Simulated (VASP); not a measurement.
# CdTe (F-43m) under biaxial strain in the (110) plane, part 2 of 2

How do the elastic response and the band edges of CdTe follow biaxial strain in the (110) plane?

VASP 6.6.1, plane waves and PAW; the level of theory is named at each step.

So far. Step 5 (Band edges, r2SCAN with spin-orbit coupling): The run ends at a pressure of 2.42 GPa, with forces up to 0.012 eV/Å.

**6. All members**

Runs beyond LDA use the data sets made with LDA; this shifts their levels slightly, and their total energies have another zero (at TB-mBJ, which has no energy functional, they mean nothing).

The other members went through these steps as far as the tables show, with the same cutoff and, step by step, the same mesh; 43 runs are not shown. The session took 6.7 core hours (wall time by ranks) on a shared machine.

```tsv
in-plane strain (%)	strain along the normal (%)	in-plane stress, tension positive (GPa)	energy above the unstrained row (meV/atom)	gap on the mesh, LDA (eV)
-2.000	2.035	-1.433	6.396	0.604
-1.500	1.514	-1.080	3.690	0.617
-1.000	1.001	-0.725	1.722	0.628
-0.500	0.502	-0.354	0.489	0.636
0	0.000	-0.003	0.000	0.644
0.500	-0.474	0.357	0.255	0.595
1.000	-0.938	0.717	1.250	0.544
1.500	-1.374	1.078	2.983	0.493
2.000	-1.810	1.436	5.457	0.441
```

Slopes at zero strain, from cubics through all rows: strain ratio -0.971, stress over strain 72 GPa.

Band edges at TB-mBJ with spin-orbit coupling, counted from the valence-band top at Γ, spin-orbit pairs averaged, with one row partly withheld:

```tsv
in-plane strain (%)	gap (eV)	conduction band at Γ (eV)	Δ or X valley along z (eV)	Δ or X valley along x (eV)	L valley along [111] (eV)	L valley along [-111] (eV)	second valence level below the top (eV)	third valence level below the top (eV)
-2.000	1.609	1.609	2.558	2.873	2.481	2.188	0.130	0.906
-1.500	1.619	1.619	2.670	2.891	2.457	2.242	0.098	0.883
-1.000	1.629	1.629	2.783	2.910	2.436	2.296	0.067	0.861
-0.500	1.635	1.635	2.881	2.928	2.416	2.346	0.034	0.842
0	1.640	1.640	2.945	2.945	2.396	2.396	0.000	0.823
0.500	1.606	1.606	2.941	2.927	2.343	2.407	0.035	0.840
1.000	1.570	1.570	2.895	2.907	2.289	2.414	0.070	0.859
1.500	?	?	2.844	2.887	2.238	2.417	0.105	0.879
2.000	1.488	1.489	2.792	2.865	2.185	2.418	0.143	0.902
```

Conduction masses, in electron masses:

```tsv
in-plane strain (%)	conduction mass at Γ, along the axis	conduction mass at Γ, across it
-2.000	0.128	0.153
-1.500	0.130	0.149
-1.000	0.133	0.145
-0.500	0.135	0.141
0	0.139	0.139
0.500	0.141	0.136
1.000	0.144	0.133
1.500	0.146	0.130
2.000	0.148	0.127
```

Band edges at r2SCAN with spin-orbit coupling, counted from the valence-band top at Γ, spin-orbit pairs averaged:

```tsv
in-plane strain (%)	gap (eV)	conduction band at Γ (eV)	Δ or X valley along z (eV)	Δ or X valley along x (eV)	L valley along [111] (eV)	L valley along [-111] (eV)	second valence level below the top (eV)	third valence level below the top (eV)
-2.000	1.071	1.072	2.127	2.453	2.105	1.773	0.135	0.925
-1.500	1.081	1.081	2.247	2.475	2.075	1.831	0.103	0.901
-1.000	1.087	1.087	2.363	2.497	2.046	1.888	0.070	0.879
-0.500	1.091	1.091	2.467	2.517	2.019	1.941	0.036	0.858
0	1.094	1.094	2.539	2.539	1.994	1.994	0.000	0.839
0.500	1.058	1.058	2.523	2.525	1.934	2.006	0.036	0.857
1.000	1.018	1.018	2.475	2.509	1.874	2.015	0.074	0.877
1.500	0.977	0.977	2.423	2.492	1.816	2.019	0.111	0.899
2.000	0.931	0.932	2.366	2.473	1.758	2.020	0.150	0.923
```

Conduction masses, in electron masses:

```tsv
in-plane strain (%)	conduction mass at Γ, along the axis	conduction mass at Γ, across it
-2.000	0.088	0.101
-1.500	0.089	0.098
-1.000	0.089	0.096
-0.500	0.090	0.093
0	0.091	0.091
0.500	0.091	0.088
1.000	0.092	0.086
1.500	0.092	0.085
2.000	0.092	0.083
```

**7. A fit to the known rows**

The quantity to fit is the conduction level at Γ above the mean of the three top valence levels at TB-mBJ with spin-orbit coupling: 1.955, 1.946, 1.938, 1.927, 1.914, 1.898, 1.880, 1.837 eV in the rows shown.

A least-squares parabola through the 8 rows shown, with e the strain in %: E = − 0.004404 e² − 0.02911 e + 1.913 (eV), r.m.s. residual 5.2e-4 eV.

For the withheld row, e = 1.5, the fit gives 1.8598 eV.

**8. Checking the prediction**

The calculation gives 1.8592 eV, so the prediction is 0.0006 eV too high, within twice the residual of the fit.

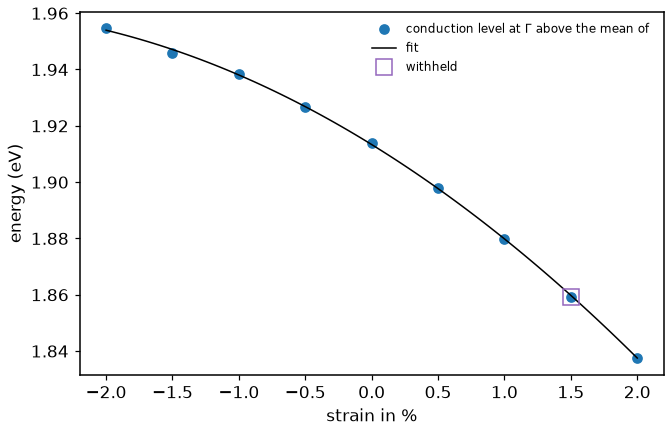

The rows, the fit and the withheld row.

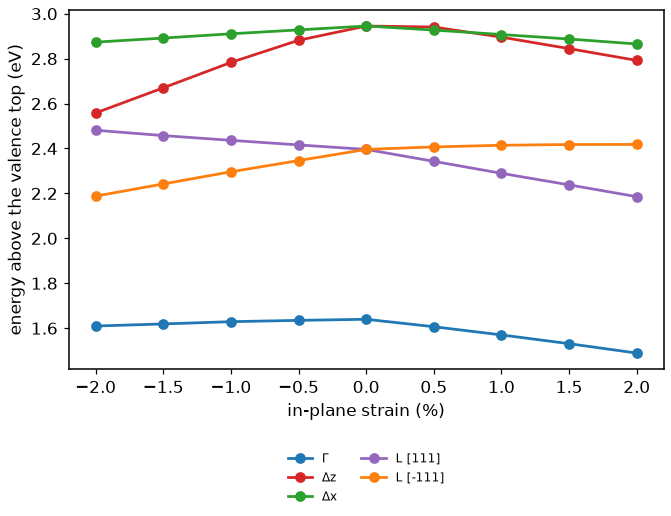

Conduction valleys at TB-mBJ with spin-orbit coupling.

**9. Outcome**

```yaml
ratio_of_normal_to_in_plane_strain: -0.971
biaxial_modulus: 72 GPa
gap_of_the_unstrained_cell_tb_mbj_with_spin_orbit_coupling: 1.64 eV
gap_of_the_unstrained_cell_r2scan_with_spin_orbit_coupling: 1.09 eV
slope_at_zero_strain_of_the_conduction_level_at_gamma_above_the_mean_of_the_three_top_valence_levels_tb_mbj_with_spin_orbit_coupling: -29 meV per %
error_of_the_predicted_row: 0.6 meV
```

In words: As a check, the curvature of the energy gives 72 GPa for the same modulus (energy per volume = M × strain²), 0 % from the slope of the stress. At TB-mBJ with spin-orbit coupling the lowest conduction valley is Γ throughout, and the gap runs between 1.49 and 1.64 eV. At r2SCAN with spin-orbit coupling the lowest conduction valley is Γ throughout, and the gap runs between 0.93 and 1.09 eV. Hole masses are left out throughout, since the top bands are degenerate or cross in many series; of conduction masses, those of the Γ, L and (for Si and Ge under (001) strain) Δ valleys are kept where they change by under an eighth between rows. TB-mBJ is a potential fitted for gaps; it has no energy functional, so its total energies and forces mean nothing, and its bands tend to come out too narrow. r2SCAN opens gaps somewhat over GGA but leaves them below measured values as a rule. Δ or X levels are the lowest on their line, refined by a parabola unless they lie at X; the gap is read from all points sampled and can differ from the lowest valley by some meV, or by tens of meV where strain moves the valence top off Γ. Temperature, zero-point motion and excitons are left out.

Wall times in the study that this comes from, which may hold more runs than are used here (VASP, CdTe, 2 atoms, cutoff 450 eV), on shared hosts:

| run | level | k-mesh | hardware | runs | wall time |
| --- | --- | --- | --- | --- | --- |
| cell relaxation | LDA | 8×8×8 | 12 MPI ranks of AMD EPYC 9R45 (Zen 5) | 2 | 3.8 to 5.6 s each |
| relaxation of atoms | LDA | 8×8×8 | 3 MPI ranks of AMD EPYC 9R45 (Zen 5) | 27 | 5 to 27 s each |
| SCF and bands | TB-mBJ, spin-orbit | 7×7×7 | 3 MPI ranks of AMD EPYC 9R45 (Zen 5) | 9 | 2.3 to 9.3 min each |
| SCF and bands | r2SCAN, spin-orbit | 7×7×7 | 3 MPI ranks of AMD EPYC 9R45 (Zen 5) | 9 | 3.9 to 10 min each |

[Lines on the potential files, build, host, timing and source positions are cut from VASP's logs without a mark.]

[Logs are printed without paths, hosts, clocks, repeated set-up lines and the standing remarks that a program may print on its own settings, such as how far it seeks lower states.]

[Hosts, paths, dates, database ids (printed as entryN), source tags and the programs' standing remarks are cut or masked in the printed files.]

[In band tables of VASP the shares of atoms and orbitals are scaled to a sum of 1 inside the atoms' spheres.]
